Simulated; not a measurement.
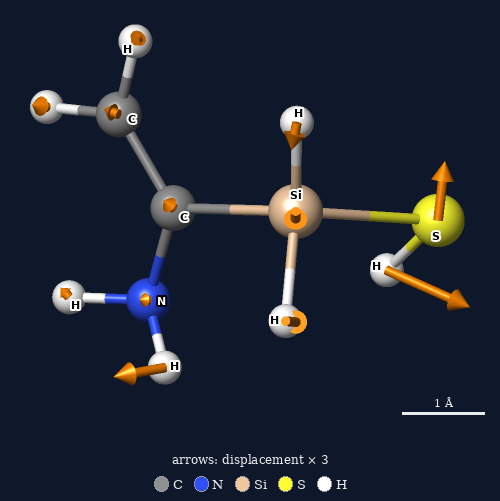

A relaxation of C2H7NSSi. The starting structure is drawn; orange arrows show the displacements, magnified 3 times. The two geometries are superimposed by the best rigid fit.

The picture is a ball-and-stick view, seen at a tilt.

The run prepares the start of a later molecular dynamics calculation, from a guessed geometry.

The calculation used RKS PBE0/STO-3G.

The input:
```yaml
crystal:
  periodic: [false, false, false]
  atoms:
    - { symbol: C, position_ang: [0.5689, 1.5887, 0.2565] }
    - { symbol: C, position_ang: [-0.1256, 0.4512, 0.2105] }
    - { symbol: "N", position_ang: [-1.5401, 0.373, 0.2527] }
    - { symbol: Si, position_ang: [0.9418, -1.1671, 0.046] }
    - { symbol: S, position_ang: [0.4914, -1.9114, -1.9489] }
    - { symbol: H, position_ang: [-0.024, 2.5864, 0.3132] }
    - { symbol: H, position_ang: [1.6298, 1.7146, 0.1915] }
    - { symbol: H, position_ang: [-1.8231, -0.4475, 0.723] }
    - { symbol: H, position_ang: [-1.952, 1.2331, 0.658] }
    - { symbol: H, position_ang: [0.325, -2.1495, 1.0549] }
    - { symbol: H, position_ang: [2.3107, -0.9473, 0.2734] }
    - { symbol: H, position_ang: [-0.7259, -1.3793, -1.9968] }
basis:
  gaussian: { orbitals: STO-3G }
hamiltonian:
  xc: pbe0
relax:
  f_tol: 0.02
  max_steps: 40
scf:
  lower_state_search: "off"
```

Launched with:
```bash
dft run input.yaml --threads 1 --pin off --max-ram 2048MiB --backend cpu --events-out ev --progress --plain --runs-dir out
```

Which element moves most?

Answer. Hydrogen: up to 0.41 Å, against 0.25 Å for sulfur.

What did the optimiser do to the structure, and how much energy did it gain?

Answer. The energy falls by 14.4 kcal/mol in 10 geometry steps. The largest force component goes from 4.3 to 0.018 eV/Å. The largest move after the best rigid fit is that of H12, 0.41 Å. By element the largest moves are H 0.41 Å, S 0.25 Å, Si 0.15 Å, C 0.08 Å, N 0.05 Å. Near-neighbour distances that change, for instance: Si4–H10 1.537 → 1.450 Å, C2–Si4 1.946 → 1.873 Å, C1–H6 1.162 → 1.093 Å, N3–H8 0.987 → 1.049 Å. Bond angles that change, for instance: C2–Si4–S5 104.4° → 112.6°, C1–C2–Si4 115.3° → 122.8°, H8–N3–H9 112.9° → 106.5°. Among other motions, groups turn about Si4–S5 by about 25°.

Limits of the set-up: STO-3G is a minimal basis, so the numbers are rough.

Time and hardware: the PBE0/STO-3G relaxation behind this (12 atoms in its input) took 22 s of wall time on one thread of Arm Neoverse V2. The host was shared with other jobs. The program was a development build.
